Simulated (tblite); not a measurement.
# Geometry relaxation, with input and output: C₅H₈F₂SSi

The run: geometry relaxation of C₅H₈F₂SSi. Method and program: GFN2-xTB geometry optimisation, gas phase (tblite 0.8.0).

It belongs to a series of runs on one base structure; here: constitutional isomer.

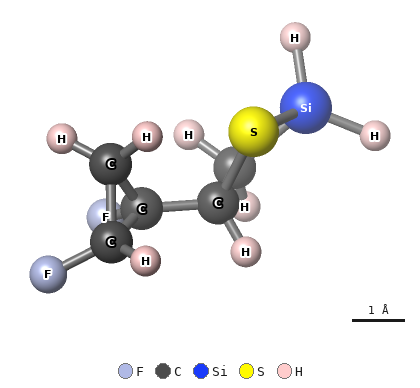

**Figure 1.** The structure as given in the input (ball-and-stick view, seen at a tilt).

**Input**
```
{"job": {"kind": "relax", "xc": "GFN2-xTB", "basis": "xTB"}, "charge": 0, "multiplicity": 1}
F      3.438700    -0.756700     0.170300
C      2.381700     0.126800    -0.070100
C      1.517900     0.444800     1.139700
C      1.014800    -0.478600     0.064100
F      0.964200    -1.859600     0.327100
C     -0.126500     0.042300    -0.756400
C     -1.378700    -0.734000    -0.434500
Si    -2.713200     0.553100    -0.341600
S     -0.854000     1.539000    -0.053700
H      2.535900     0.975000    -0.750100
H      1.749800    -0.043200     2.103800
H      1.096300     1.485000     1.147300
H      0.075600     0.096100    -1.838600
H     -1.512100    -1.541400    -1.175500
H     -1.256600    -1.155600     0.609200
H     -3.568600     0.421500     0.858200
H     -3.372300     0.897600    -1.592500
```

The first line tells a small driver script what to run in tblite; the rest is the geometry in Å.

Hardware: 1 CPU thread, shared host.

Launch command:
```bash
OMP_NUM_THREADS=1 python <driver script> task.json out
```

**Output**
```
step      E/eV     max force
  0    -793.90733    3.207
  1    -794.23379    1.617
  2    -794.43642    1.021
  3    -794.52847    0.735
  4    -794.59926    0.745
  5    -794.64358    0.559
  6    -794.67326    0.340
  7    -794.69082    0.307
  8    -794.70545    0.244
  9    -794.71711    0.232
 10    -794.72749    0.266
 11    -794.73695    0.274
 12    -794.74659    0.243
 13    -794.75635    0.228
 14    -794.76476    0.260
 15    -794.77162    0.226
 16    -794.77733    0.163
 17    -794.78173    0.147
 18    -794.78503    0.144
 19    -794.78768    0.120
 20    -794.79049    0.139
 21    -794.79404    0.165
 22    -794.79790    0.171
 23    -794.80126    0.127
 24    -794.80373    0.096
 25    -794.80529    0.078
 26    -794.80620    0.062
 27    -794.80683    0.057
 28    -794.80740    0.070
 29    -794.80811    0.098
 30    -794.80902    0.095
 31    -794.80997    0.091
 32    -794.81078    0.094
 33    -794.81145    0.069
 34    -794.81212    0.054
 35    -794.81288    0.061
 36    -794.81369    0.067
 37    -794.81453    0.076
 38    -794.81550    0.078
 39    -794.81670    0.077
 40    -794.81798    0.090
 41    -794.81900    0.070
 42    -794.81978    0.064
 43    -794.82065    0.073
 44    -794.82192    0.094
 45    -794.82375    0.121
 46    -794.82611    0.118
 47    -794.82893    0.169
 48    -794.83236    0.202
 49    -794.83645    0.193
 50    -794.84077    0.139
 51    -794.84422    0.135
 52    -794.84671    0.124
 53    -794.84448    0.288
 54    -794.85095    0.152
 55    -794.85335    0.125
 56    -794.86333    0.152
 57    -794.86562    0.169
 58    -794.86864    0.115
 59    -794.87130    0.111
 60    -794.87416    0.162
 61    -794.87701    0.178
 62    -794.88003    0.128
 63    -794.88269    0.121
 64    -794.88497    0.097
 65    -794.88704    0.094
 66    -794.88824    0.078
 67    -794.88946    0.073
 68    -794.89038    0.074
 69    -794.89112    0.056
 70    -794.89167    0.050
 71    -794.89206    0.033
 72    -794.89239    0.043
 73    -794.89268    0.054
 74    -794.89290    0.048
 75    -794.89304    0.032
 76    -794.89312    0.021
 77    -794.89318    0.023
 78    -794.89324    0.028
 79    -794.89332    0.022
 80    -794.89339    0.018
 81    -794.89344    0.015
 82    -794.89347    0.014
 83    -794.89350    0.014
 84    -794.89353    0.013
 85    -794.89355    0.011
 86    -794.89357    0.009
```

**Trajectory as extended XYZ (Å, eV, eV/Å), 6 of the 87 frames kept, from step=0 to step=86**
```
17
Properties=species:S:1:pos:R:3:forces:R:3 step=0 energy=-793.90733
F     3.4387   -0.7567    0.1703   -0.6590   1.1730  -0.6160
C     2.3817    0.1268   -0.0701    0.2190  -0.4080   1.0480
C     1.5179    0.4448    1.1397    0.3490  -0.1020   0.4600
C     1.0148   -0.4786    0.0641    0.2850   0.0040  -0.0240
F     0.9642   -1.8596    0.3271    0.0310   1.3010  -0.1960
C    -0.1265    0.0423   -0.7564   -0.7280  -0.3430   0.1830
C    -1.3787   -0.7340   -0.4345   -0.3090  -3.1810  -0.2600
Si   -2.7132    0.5531   -0.3416   -0.8510   0.1200   0.3280
S    -0.8540    1.5390   -0.0537    0.6330   2.8020  -0.1570
H     2.5359    0.9750   -0.7501    0.4400  -0.8600   0.0690
H     1.7498   -0.0432    2.1038    0.0120   0.5930  -0.6830
H     1.0963    1.4850    1.1473    0.5300  -1.3410   0.3570
H     0.0756    0.0961   -1.8386    0.0060   0.2390   0.4380
H    -1.5121   -1.5414   -1.1755   -0.0460  -0.2610   0.6020
H    -1.2566   -1.1556    0.6092   -0.1750   0.0120  -1.1720
H    -3.5686    0.4215    0.8582    0.2870   0.1860  -0.4140
H    -3.3723    0.8976   -1.5925   -0.0240   0.0660   0.0370
17
Properties=species:S:1:pos:R:3:forces:R:3 step=17 energy=-794.78173
F     3.4132   -0.6819    0.0544   -0.0260   0.1100  -0.0890
C     2.3642    0.1824   -0.0395   -0.0050   0.1110   0.0970
C     1.5887    0.4412    1.2216    0.0880   0.0130  -0.0180
C     0.9858   -0.3898    0.1278    0.0160  -0.0360   0.0170
F     0.9742   -1.7404    0.3709   -0.0430  -0.0990   0.0320
C    -0.2154    0.0172   -0.6980    0.0660  -0.0420   0.0150
C    -1.4455   -0.8750   -0.4629   -0.0090   0.1100  -0.0320
Si   -2.7156    0.5422   -0.3803    0.0460  -0.0530  -0.0280
S    -0.8870    1.6867   -0.2736    0.1310   0.0270  -0.0270
H     2.5782    0.9703   -0.7533   -0.0790  -0.0640   0.0260
H     1.9326   -0.0866    2.0993   -0.0580   0.0070  -0.0070
H     1.1927    1.4302    1.3957    0.0200  -0.0540  -0.0210
H     0.0518    0.0406   -1.7576    0.0300   0.0370   0.0190
H    -1.5415   -1.6386   -1.2308   -0.0710  -0.0170   0.0010
H    -1.3552   -1.3842    0.4974   -0.0380  -0.0120  -0.0340
H    -3.5007    0.6058    0.8366   -0.0450   0.0320   0.0670
H    -3.4275    0.8919   -1.6008   -0.0250  -0.0700  -0.0160
17
Properties=species:S:1:pos:R:3:forces:R:3 step=34 energy=-794.81212
F     3.4482   -0.5699   -0.0201   -0.0280   0.0170   0.0110
C     2.3325    0.2054   -0.0340    0.0010   0.0430   0.0320
C     1.5878    0.4179    1.2516    0.0400   0.0250  -0.0260
C     0.9867   -0.4275    0.1671   -0.0170   0.0150  -0.0090
F     0.9763   -1.7766    0.4149    0.0370  -0.0230  -0.0120
C    -0.1937   -0.0194   -0.6862   -0.0190   0.0020  -0.0400
C    -1.4527   -0.8718   -0.4717   -0.0400   0.0170  -0.0060
Si   -2.6858    0.5723   -0.3786    0.0230   0.0170   0.0070
S    -0.8270    1.6834   -0.3376    0.0310  -0.0350   0.0040
H     2.4324    1.0101   -0.7538    0.0100  -0.0160   0.0240
H     1.9614   -0.1105    2.1166   -0.0240   0.0200  -0.0260
H     1.1697    1.3940    1.4404   -0.0120  -0.0320   0.0290
H     0.1054   -0.0230   -1.7362    0.0260  -0.0080  -0.0410
H    -1.5926   -1.5927   -1.2738   -0.0100  -0.0470   0.0080
H    -1.3776   -1.4311    0.4594   -0.0330  -0.0100   0.0140
H    -3.4440    0.7227    0.8518    0.0050   0.0080   0.0100
H    -3.4339    0.8286   -1.6032    0.0110   0.0060   0.0220
17
Properties=species:S:1:pos:R:3:forces:R:3 step=52 energy=-794.84671
F     3.5009   -0.2065    0.0527   -0.0420  -0.1170  -0.0030
C     2.2633    0.3499    0.0189   -0.0140   0.1080   0.0540
C     1.4370    0.3286    1.2706    0.0080  -0.0170   0.0320
C     1.0305   -0.5056    0.0919   -0.0230   0.0050  -0.0140
F     1.2134   -1.8562    0.2314   -0.0320  -0.0680  -0.0470
C    -0.1595   -0.1942   -0.7906   -0.0080   0.0310   0.0000
C    -1.4836   -0.8924   -0.4267    0.0060  -0.0190   0.0080
Si   -2.5619    0.6776   -0.3440    0.0740  -0.0080  -0.0280
S    -0.6234    1.5846   -0.6631    0.0180   0.0820  -0.0800
H     2.2647    1.2207   -0.6239   -0.0520   0.0330  -0.0350
H     1.8626   -0.2009    2.1084   -0.0110  -0.0510   0.0170
H     0.8577    1.2002    1.5233   -0.0200   0.0340   0.0120
H     0.1155   -0.3935   -1.8289    0.0250   0.0200  -0.0270
H    -1.7828   -1.6156   -1.1817    0.0530  -0.0390  -0.0710
H    -1.3972   -1.4457    0.5066    0.0220   0.0710   0.0900
H    -3.1332    0.9899    0.9560   -0.0020   0.0250   0.0100
H    -3.4112    0.9711   -1.4940   -0.0010  -0.0900   0.0810
17
Properties=species:S:1:pos:R:3:forces:R:3 step=69 energy=-794.89112
F     3.4547   -0.0317    0.1589    0.0040   0.0290   0.0080
C     2.1879    0.4520    0.0978    0.0190  -0.0010   0.0380
C     1.2857    0.2160    1.2763   -0.0230  -0.0100  -0.0240
C     1.0483   -0.5147   -0.0125    0.0110   0.0010  -0.0180
F     1.3612   -1.8512   -0.0033    0.0120  -0.0180  -0.0020
C    -0.1331   -0.2650   -0.9139   -0.0240   0.0110   0.0080
C    -1.4424   -0.8672   -0.3734   -0.0270   0.0080   0.0090
Si   -2.4399    0.7536   -0.3278    0.0170  -0.0070  -0.0460
S    -0.5459    1.5262   -1.0333    0.0320  -0.0080   0.0080
H     2.1541    1.3841   -0.4541    0.0040  -0.0290   0.0210
H     1.6986   -0.3665    2.0864    0.0010   0.0020  -0.0190
H     0.5989    0.9929    1.5715    0.0180   0.0270  -0.0160
H     0.1187   -0.6257   -1.9145   -0.0400   0.0110   0.0050
H    -1.8320   -1.6474   -1.0241    0.0140   0.0020  -0.0140
H    -1.2800   -1.3183    0.6056   -0.0100  -0.0080  -0.0100
H    -2.7664    1.2433    1.0032   -0.0160   0.0250   0.0090
H    -3.4755    0.9317   -1.3360    0.0090  -0.0360   0.0420
17
Properties=species:S:1:pos:R:3:forces:R:3 step=86 energy=-794.89357
F     3.4596   -0.0162    0.1783    0.0060  -0.0060   0.0010
C     2.1891    0.4541    0.1057    0.0020   0.0020   0.0010
C     1.2753    0.2069    1.2712   -0.0040  -0.0040   0.0010
C     1.0552   -0.5181   -0.0241   -0.0050   0.0000  -0.0010
F     1.3753   -1.8530   -0.0214    0.0010   0.0000   0.0030
C    -0.1319   -0.2678   -0.9185   -0.0030   0.0030   0.0000
C    -1.4401   -0.8641   -0.3678   -0.0060   0.0030   0.0020
Si   -2.4304    0.7600   -0.3232    0.0010  -0.0040  -0.0020
S    -0.5383    1.5243   -1.0427    0.0070  -0.0040  -0.0030
H     2.1541    1.3887   -0.4399    0.0000   0.0070  -0.0020
H     1.6815   -0.3773    2.0827    0.0020   0.0030   0.0010
H     0.5866    0.9850    1.5592    0.0000   0.0000   0.0010
H     0.1044   -0.6325   -1.9208   -0.0030   0.0030  -0.0020
H    -1.8347   -1.6392   -1.0216   -0.0020  -0.0010   0.0000
H    -1.2771   -1.3206    0.6081    0.0040  -0.0020  -0.0040
H    -2.7505    1.2838    0.9970   -0.0020   0.0000   0.0010
H    -3.4852    0.8981   -1.3156    0.0020  -0.0020   0.0020
```

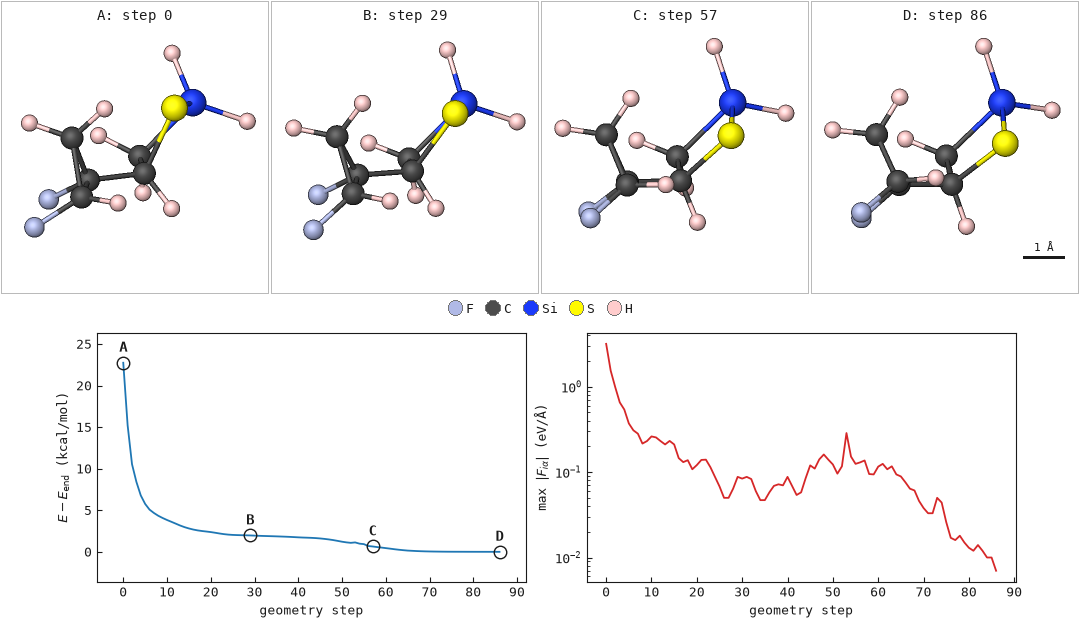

**Figure 2.** Frames of the relaxation (ball-and-stick view, seen at a tilt) above the curves, on which the letters mark them (steps are counted from 0).

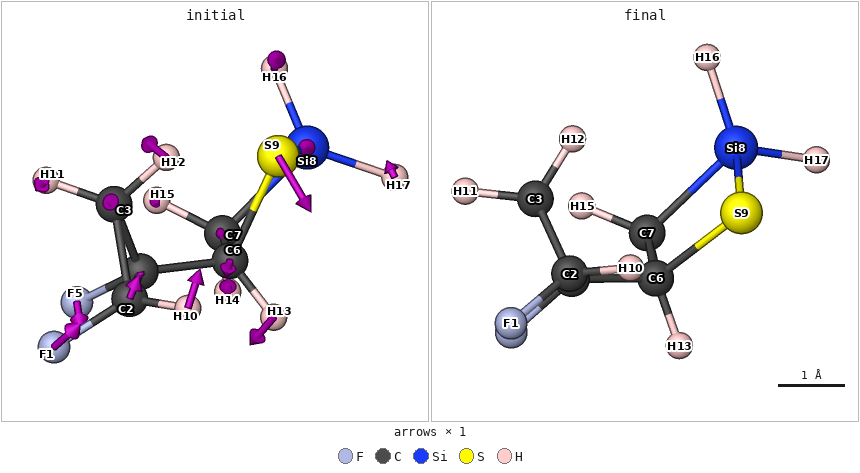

**Figure 3.** Before (left) and after (right) the relaxation, at one scale (ball-and-stick view, seen at a tilt). The pink arrows give the displacements, at true length. The largest move after the best rigid fit is that of H16, 1.20 Å. By element the largest moves are H 1.20 Å, S 1.02 Å, F 0.73 Å, C 0.42 Å, Si 0.36 Å. Among the contacts that change: C7–Si8 1.856 → 1.903 Å, C3–H12 1.122 → 1.078 Å, C7–H15 1.132 → 1.090 Å, F1–C2 1.398 → 1.357 Å. Among the angles that change: C7–C6–S9 90.5° → 102.3°, F1–C2–H10 119.2° → 110.9°, C7–Si8–S9 72.5° → 80.7°. The energy falls by 22.7 kcal/mol in 86 geometry steps. The largest force component goes from 3.2 to 0.007 eV/Å. (Atoms are counted from 1 in the order of the input.)

**Key numbers**

| quantity | value |
| --- | --- |
| outcome | converged |
| total energy | −794.8936 eV |
| wall time | 1.3 s |
| peak memory | 0.18 GiB |

Hardware used: one thread of Arm Neoverse N1. The machine was shared with other jobs.
